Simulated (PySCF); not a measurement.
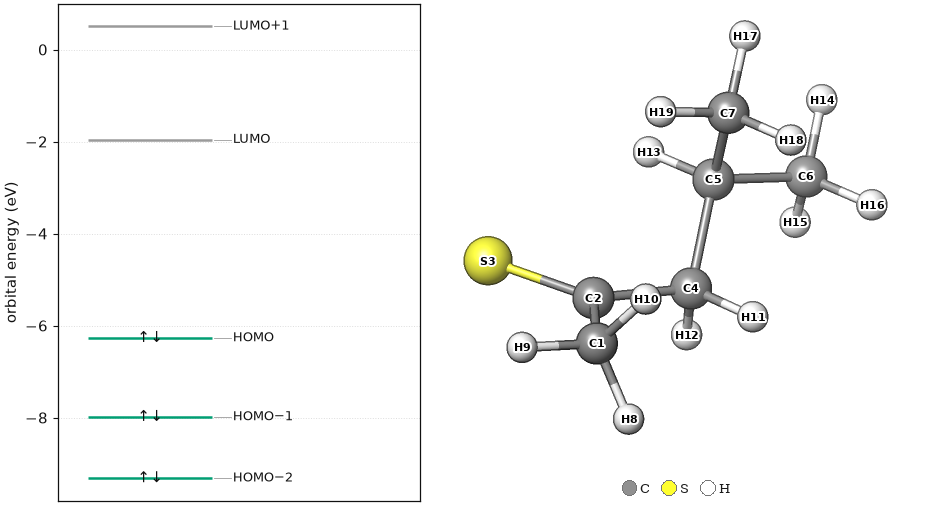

C₆H₁₂S, SMILES CC(=S)CC(C)C. Kohn-Sham orbital energies near the frontier, PBE0/def2-SVPD in PySCF, at a GFN2-xTB geometry (no frequency check), isolated molecule; empty levels in grey, levels within 0.03 eV side by side.

### Where do the frontier orbitals lie?

HOMO at −6.27 eV, LUMO at −1.96 eV, 4.31 eV apart.

### On which atoms do HOMO and LUMO mostly sit?

HOMO: S3 75 %, C2 11 %, C1 5 %. LUMO: C2 39 %, S3 39 %, C1 6 % (Löwdin shares).

Note: the tight-binding geometry is rougher than a DFT one and adds to the error; one conformer of a flexible molecule; empty levels above zero depend strongly on the basis.

Time and hardware: the TDDFT PBE0/def2-SVPD run behind this (19 atoms in its input) took 48 s of wall time on one thread of Arm Neoverse V1, with a peak memory of 1 GiB. The host was shared, so the time is rough.
